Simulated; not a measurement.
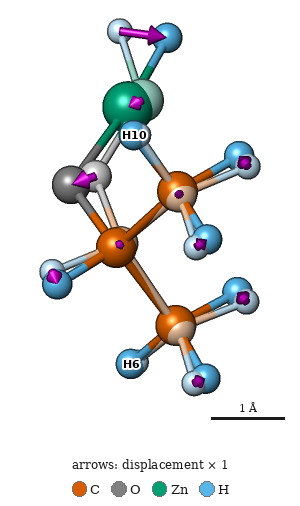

A relaxation of C$_{3}$H$_{8}$OZn. The starting structure is drawn faded, the final one solid; purple arrows show the displacements, at their true length. The two geometries are superimposed by the best rigid fit.

A ball-and-stick model, seen from a free direction.

The start comes from GFN2-xTB.

Method: RKS PBE0-D4/def2-TZVP. Settings: force threshold 0.005 eV/Å; at most 150 steps.

**Atoms of which element are displaced furthest, and by how much?**

Hydrogen: up to 0.67 Å, against 0.37 Å for oxygen.

**What happened in the run?**

Over 8 accepted moves (9 points after the start) the energy falls by 7.84 kcal/mol. The largest force component goes from 1.5 to 0.0026 eV/Å. The line search rejected the trial step at point 7 of the run, counted from 0. The atom that moves furthest after the best rigid fit is an H atom (0.67 Å). Largest moves by element: H 0.67 Å, O 0.37 Å, Zn 0.24 Å, C 0.10 Å. Some distances before and after: O–Zn 1.701 → 1.776 Å, H–Zn 1.461 → 1.515 Å, C–C 1.531 → 1.519 Å, C–O 1.389 → 1.400 Å. Bond angles that change, for instance: O–Zn–H 146.0° → 174.6°, C–O–Zn 143.3° → 127.7°.

Time and hardware: the PBE0-D4/def2-TZVP relaxation behind this (13 atoms in its input) needed 59 s of wall time on 4 threads of Arm Neoverse V2. Command: `dft run in.yaml --threads 4 --pin off --events-out ev --progress --plain --max-ram 11315MiB`. The host was shared, so the time is rough. The program was a development build.
